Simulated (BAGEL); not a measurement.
# GeH2SO (SMILES [OH][Ge][SH]): HF/6-31G(d) (density fitting with qzvpp-jkfit, spherical functions)

Aim: the energy change on altering one bond length of GeH2SO at HF/6-31G* (density fitting with qzvpp-jkfit, spherical functions), from 2 runs. 

Program for the calculation: BAGEL 1.2.2.

2 further runs of the same task are left out: 2 set aside as unsound or not needed.

### Step 1. The molecule

GeH2SO has 5 atoms, charge 0, and is taken as a singlet. As SMILES, `[OH][Ge][SH]`. Geometry: relaxed at PBE0-D4/def2-TZVP. This is one conformer, not always the lowest.

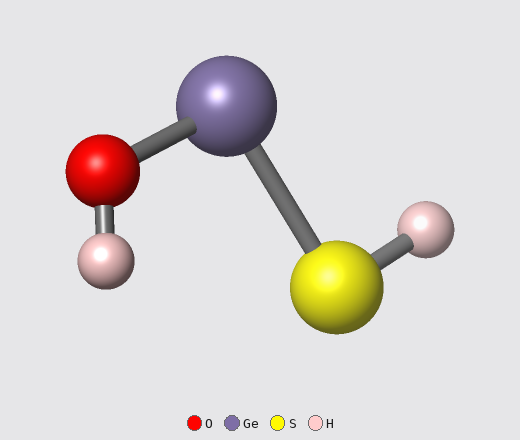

The structure, seen from a chosen angle (oxygen red, germanium purple, sulfur yellow, hydrogen pink).

### Step 2. A single-point energy at HF/6-31G(d) (density fitting with qzvpp-jkfit, spherical functions)

The input, job.json:

```json
{ "bagel" : [

{
  "title" : "molecule",
  "basis" : "6-31gs.json",
  "df_basis" : "qzvpp-jkfit",
  "angstrom" : true,
  "geometry" : [
    { "atom" : "O", "xyz" : [      -1.346000,      -1.001300,       0.399800 ] },
    { "atom" : "Ge", "xyz" : [      -0.897400,       0.628900,      -0.164200 ] },
    { "atom" : "S", "xyz" : [       1.343300,       0.336500,      -0.206300 ] },
    { "atom" : "H", "xyz" : [      -0.632500,      -1.625200,       0.561400 ] },
    { "atom" : "H", "xyz" : [       1.582700,       1.587400,      -0.632100 ] }
  ]
},

{
  "title" : "hf"
},

{
  "title" : "print",
  "file" : "orbitals.molden",
  "orbitals" : true
}

]}
```

The basis set 6-31G* is read from a file made from the Basis Set Exchange's data (not shown).

The run is started by

```sh
$ BAGEL_NUM_THREADS=1 BAGEL job.json > job.out
```

What it wrote:

```text
* using 1 threads per process

  ===============================================================
  ===============================================================

  *** Geometry ***

  { "atom" : "O", "xyz" : [     -2.543571,     -1.892183,      0.755513 ] },
  { "atom" : "Ge", "xyz" : [     -1.695840,      1.188449,     -0.310293 ] },
  { "atom" : "S", "xyz" : [      2.538469,      0.635893,     -0.389850 ] },
  { "atom" : "H", "xyz" : [     -1.195252,     -3.071183,      1.060892 ] },
  { "atom" : "H", "xyz" : [      2.990870,      2.999751,     -1.194496 ] },

  Number of auxiliary basis functions:      507

  Since a DF basis is specified, we compute 2- and 3-index integrals:
    o Being stored without compression. Storage requirement is 0.019 GB

  Number of basis functions:       68
  Number of electrons      :       58

    * METHOD: MOLECULE                             1.50

  *** RHF ***

  === Nuclear Repulsion ===
   246.1847235180

      * DIIS with orbital gradients will be used.

  === RHF iteration (6-31gs.json) ===
      0      -2548.45749190          0.02202409           0.26
      1      -2548.54381664          0.01803084           0.23
      2      -2548.65006093          0.00141994           0.29
      3      -2548.65177334          0.00043225           0.31
      4      -2548.65196979          0.00016031           0.41
      5      -2548.65200078          0.00005206           0.38
      6      -2548.65200488          0.00001931           0.32
      7      -2548.65200532          0.00000561           0.32
      8      -2548.65200535          0.00000163           0.27
      9      -2548.65200536          0.00000051           0.29
     10      -2548.65200536          0.00000014           0.26
     11      -2548.65200536          0.00000006           0.29
     12      -2548.65200536          0.00000003           0.16
     13      -2548.65200536          0.00000001           0.29
    * SCF iteration converged.

    * Permanent dipole moment:
           (   -0.086000,    -0.369415,     0.126440) a.u.

    * METHOD: HF                                   5.43

    * METHOD: PRINT                                0.01

  ===============================================================
```

It took 8.2 s on 1 thread of Intel Xeon at 2.50GHz (Skylake/Cascade Lake), shared host.

### Step 3. The distorted shape at the same level

The input, job.json:

```json
{ "bagel": [

{
  "title": "molecule",
  "basis": "6-31gs.json",
  "df_basis": "qzvpp-jkfit",
  "angstrom": true,
  "geometry": [
    { "atom": "O", "xyz": [      -1.916824,      -0.502159,       0.270515 ] },
    { "atom": "Ge", "xyz": [      -1.468224,       1.128041,      -0.293485 ] },
    { "atom": "S", "xyz": [       0.772476,       0.835641,      -0.335585 ] },
    { "atom": "H", "xyz": [      -0.632500,      -1.625200,       0.561400 ] },
    { "atom": "H", "xyz": [       1.011876,       2.086541,      -0.761385 ] }
  ]
},

{
  "title": "hf"
},

{
  "title": "print",
  "file": "orbitals.molden",
  "orbitals": true
}

]}
```

The basis set 6-31G* is read from a file made from the Basis Set Exchange's data (not shown).

The run is started by

```sh
$ BAGEL_NUM_THREADS=1 BAGEL job.json > job.out
```

What it wrote:

```text
* using 1 threads per process

  ===============================================================
  ===============================================================

  *** Geometry ***

  { "atom" : "O", "xyz" : [     -3.622272,     -0.948943,      0.511199 ] },
  { "atom" : "Ge", "xyz" : [     -2.774541,      2.131689,     -0.554606 ] },
  { "atom" : "S", "xyz" : [      1.459768,      1.579133,     -0.634164 ] },
  { "atom" : "H", "xyz" : [     -1.195252,     -3.071183,      1.060892 ] },
  { "atom" : "H", "xyz" : [      1.912169,      3.942991,     -1.438809 ] },

  Number of auxiliary basis functions:      507

  Since a DF basis is specified, we compute 2- and 3-index integrals:
    o Being stored without compression. Storage requirement is 0.019 GB

  Number of basis functions:       68
  Number of electrons      :       58

    * METHOD: MOLECULE                             1.45

  *** RHF ***

  === Nuclear Repulsion ===
   242.6739520425

      * DIIS with orbital gradients will be used.

  === RHF iteration (6-31gs.json) ===
      0      -2548.17621104          0.02604776           0.41
      1      -2548.03815487          0.03595927           0.20
      2      -2548.47900118          0.00212974           0.20
      3      -2548.48359635          0.00084359           0.23
      4      -2548.48455612          0.00036377           0.25
      5      -2548.48474180          0.00012056           0.26
      6      -2548.48476515          0.00004662           0.18
      7      -2548.48476705          0.00002580           0.17
      8      -2548.48476756          0.00001580           0.28
      9      -2548.48476777          0.00000827           0.25
     10      -2548.48476793          0.00000310           0.23
     11      -2548.48476794          0.00000155           0.28
     12      -2548.48476795          0.00000063           0.29
     13      -2548.48476795          0.00000026           0.19
     14      -2548.48476795          0.00000015           0.27
     15      -2548.48476795          0.00000007           0.31
     16      -2548.48476795          0.00000002           0.24
     17      -2548.48476795          0.00000001           0.15
     18      -2548.48476795          0.00000001           0.24
    * SCF iteration converged.

    * Permanent dipole moment:
           (   -0.233846,    -0.383998,     0.140290) a.u.

    * METHOD: HF                                   5.63

    * METHOD: PRINT                                0.02

  ===============================================================
```

It took 8.2 s on 1 thread of Intel Xeon at 2.50GHz (Skylake/Cascade Lake), shared host.

### Step 4. What came out

At HF/6-31G* (density fitting with qzvpp-jkfit, spherical functions):

| quantity | value |
| --- | --- |
| first shape: total energy | -2548.65201 Eh |
| first shape: dipole moment | 1.02 D |
| first shape: HOMO energy | -9.69 eV |
| first shape: LUMO energy | 0.96 eV |
| first shape: HOMO–LUMO gap | 10.64 eV |
| distorted shape: total energy | -2548.48477 Eh |
| distorted shape: dipole moment | 1.20 D |
| distorted shape: HOMO energy | -9.47 eV |
| distorted shape: LUMO energy | 0.13 eV |
| distorted shape: HOMO–LUMO gap | 9.61 eV |
| energy change with the O1–H4 bond stretched from 0.961 to 1.731 Å | 4.551 eV |

**Reading.** One bond (distorted shape) is far stretched, which a spin-restricted single reference describes badly; a broken-symmetry solution may lie lower. With the O1–H4 bond stretched from 0.961 to 1.731 Å the energy rises by 4.55 eV (439 kJ/mol). The first shape isn't relaxed at this level, so the change isn't measured from a minimum. A restricted reference can't describe the breaking bond well at this length.
